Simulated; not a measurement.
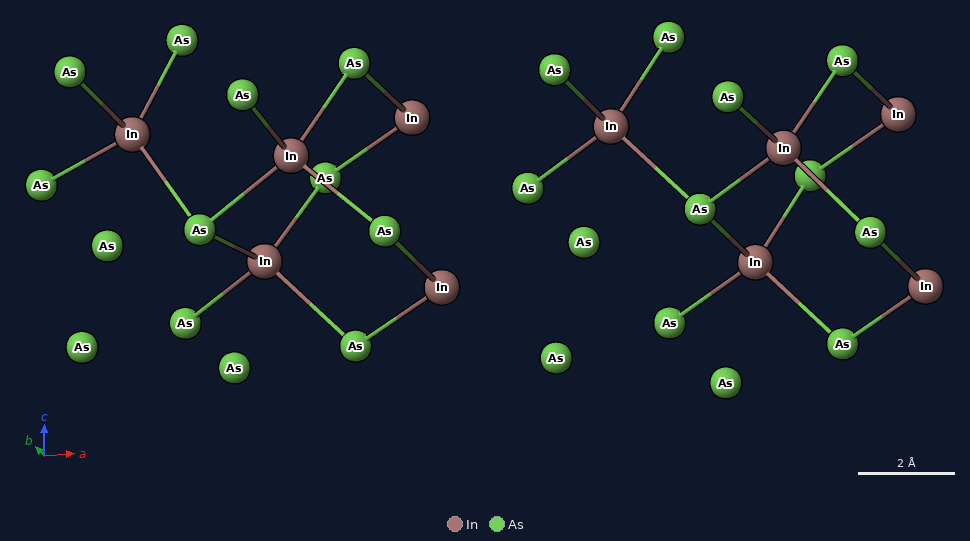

Two geometries of a defect cell of composition In31As31, drawn at one scale. One is the start of a relaxation, the other its converged end. The picture is a ball-and-stick view of the atoms within 5.0 Å of the atom that moves most (axes of the cell of the calculation (origin shifted)), seen slightly off an axis.

Computed with an electronic-structure code, DFT, PBEsol, PAW, plane waves. (plane-wave cutoff 420 eV; k-point mesh 1 × 1 × 1; mesh shifted by (0.25, 0.25, 0.25); collinear spin; atoms relaxed in a fixed cell; force threshold 0.03 eV/Å; at most 80 steps)

**Which one is relaxed?**

The left one is the relaxed one. The largest move is that of an As atom, 0.66 Å along [−1 −1 −1]. Largest moves by element: As 0.66 Å, In 0.56 Å. The cell stays as it was. Some distances before and after: As–In 2.585 → 2.681 Å, As–In 2.548 → 2.643 Å, As–In 2.618 → 2.676 Å, As–In 2.687 → 2.647 Å. Bond angles that change, for instance: As–In–As 107.8° → 124.9°, As–In–As 109.0° → 124.6°, In–As–In 111.5° → 96.3°. The energy falls by 1.391 eV per cell of the calculation in 8 geometry steps. Largest force component: 0.81 eV/Å at the start, 0.0085 eV/Å at the end. The run took 12 s on 1 × NVIDIA GB200 with 8 threads of Arm Neoverse-V2, peak memory 2.4 GiB.
